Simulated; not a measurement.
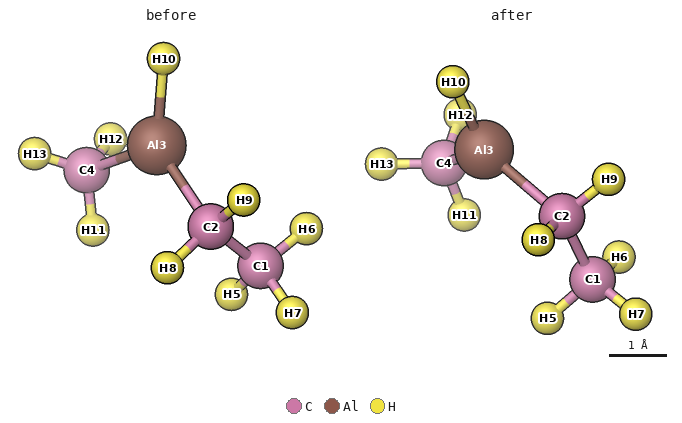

The structure of C3H9Al (coarse preliminary run) before (left) and after (right) a relaxation, at one scale.

Style: ball-and-stick. Shown from a free direction.

The start comes from a force field.

Method: RKS PBE-D4/def2-SVP. Set-up: force threshold 0.03 eV/Å; at most 200 steps.

Describe what moved and what it gained.

Answer. Over 18 geometry steps the energy falls by 0.617 eV. The largest force component goes from 6.4 to 0.017 eV/Å. The forces were under the threshold at step 9 (counted from 0), but the run went on from there. The atom that moves furthest after the best rigid fit is H10 (1.16 Å). Largest moves by element: H 1.16 Å, C 0.35 Å, Al 0.31 Å. Among the contacts that change: C4–H13 0.988 → 1.112 Å, C1–C2 1.474 → 1.537 Å, C1–H7 1.161 → 1.112 Å, C2–H8 1.154 → 1.117 Å. Bond angles that change, for instance: C1–C2–Al3 109.0° → 117.5°, H11–C4–H13 114.8° → 108.0°, Al3–C4–H11 107.3° → 113.4°. Among other motions, groups turn about C2–Al3 by about 60°. The run took about 60 core-seconds on a shared host.

Hardware used: 4 threads of Intel Xeon at 2.8 GHz. The machine was shared with other jobs. The program was a development build.
